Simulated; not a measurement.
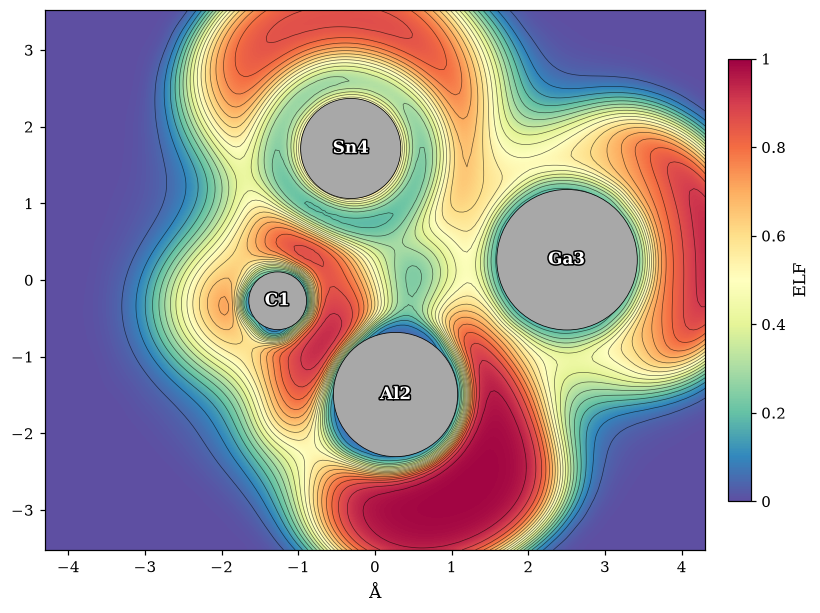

Figure. CH2AlGaSn (charge +1, doublet). Electron localisation function on the plane of atoms Al2, C1 and Sn4. Grey discs cover the atomic cores.

Geometry: PBE0-D3(BJ)/def2-SVP; core potentials replace the inner electrons of Sn.

Theory: isolated molecule in a Gaussian basis; Kohn-Sham density functional theory, functional PBE0.

```xyz
6

C    -0.7046    1.0574   -0.1873
Al    0.4496   -0.2133   -1.1412
Ga    0.8115   -2.3135    0.7448
Sn   -1.0472    0.0556    1.7443
H    -0.1241    1.9766    0.0496
H    -1.6594    1.3887   -0.6371
```

Question: Read the bonding off the picture.

Answer: Atoms in the plane: C, Al, Ga and Sn.
C–Al (1.96 Å): the ELF peaks at about 0.95 between the atoms; a shared but strongly polarised pair.
C–Sn (2.20 Å): the ELF peaks at about 0.85 in the valence shell of C, 0.7 Å from its nucleus, and drops to about 0.20 between the two atoms.
Al–Ga (2.85 Å): the ELF peaks at about 0.80 between the atoms.

Run time: the run behind this (6 atoms in its input) took 54 s of wall time on 2 threads of Intel Xeon at 2.5 GHz (Skylake/Cascade Lake). The command was `dft run input.yaml --threads 2 --pin off --max-ram 4350MiB --events-out events.jsonl --progress --plain --runs-dir runs`. The host was shared, and the program was a development build.
